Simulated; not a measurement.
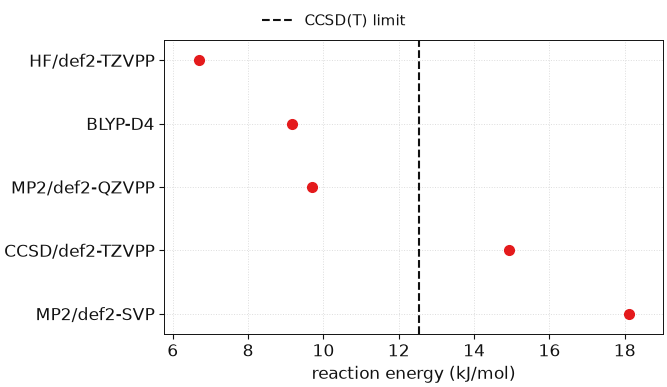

Electronic reaction energy of SiPH₄Cl (P[SiH2]Cl) + CH₄S (CS) → CH₅PS (CSP) + SiH₃Cl ([SiH3]Cl) (SMILES in brackets) at several levels (functionals in def2-TZVPP unless a basis is named), isolated molecules at PBE0-D4 triple-zeta geometries, minima by their frequencies, no zero-point or thermal terms. The line is frozen-core CCSD(T) at the basis limit (MP2 extrapolated from triple and quadruple zeta, plus CCSD(T) less MP2 in a smaller set). The distance of MP2/def2-QZVPP, CCSD/def2-TZVPP and MP2/def2-SVP to the limit includes basis error.

> What range do the values span, the line included?

From 6.7 kJ/mol (HF/def2-TZVPP) to 18.1 kJ/mol (MP2/def2-SVP).

> Which level comes closest to the line (CCSD(T) limit), and which misses most?

Closest CCSD/def2-TZVPP (14.9 kJ/mol), against 12.5 kJ/mol; farthest HF/def2-TZVPP (6.7 kJ/mol).
